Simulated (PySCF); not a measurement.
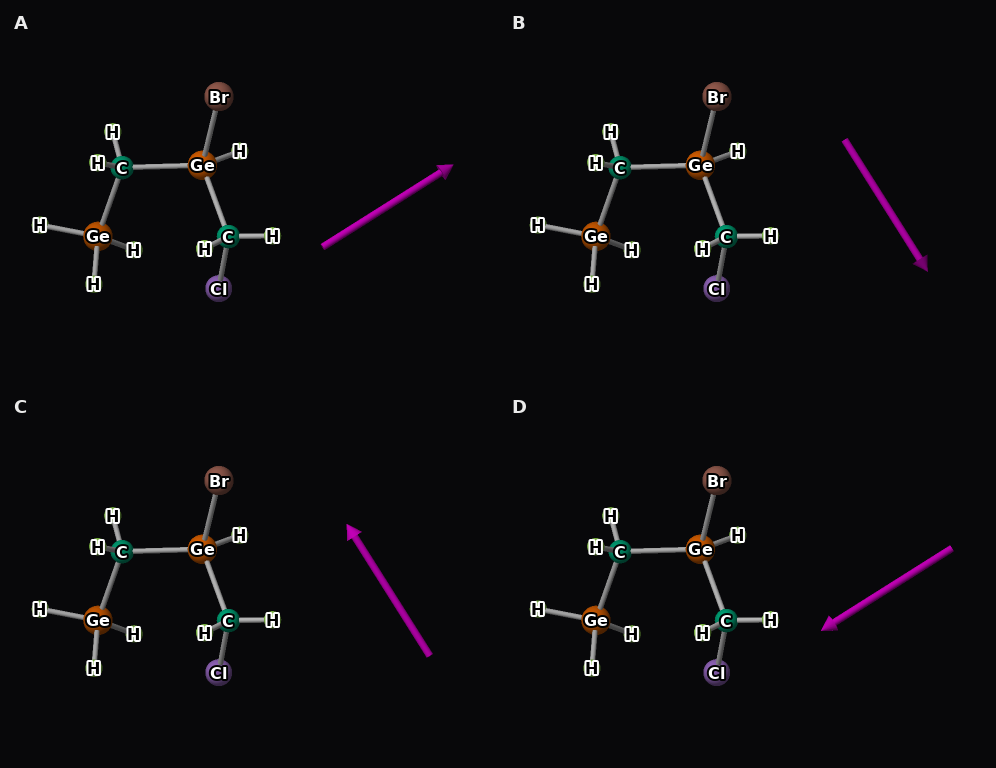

The same molecule four times, each with an arrow. The computed structure is the end point of a GFN2-xTB optimisation. No frequency run is at hand to confirm it as a minimum. Properties computed with B3LYP/pcJ-1 (pcSseg-1 on Br) (pcSseg-1 on Ge), gas phase (PySCF 2.14.0).

Which arrow points along the dipole moment, from the negative to the positive end?

Answer. D. The dipole moment is 0.46 D.

The geometry is semi-empirical. Around Br, Ge such bond lengths and angles can be off by a tenth of an ångström or more and by several degrees, and values that hang on the shape move with them.

Time and hardware: the PySCF run behind this (14 atoms in its input) took 3.5 min of wall time on one thread (processor not recorded).
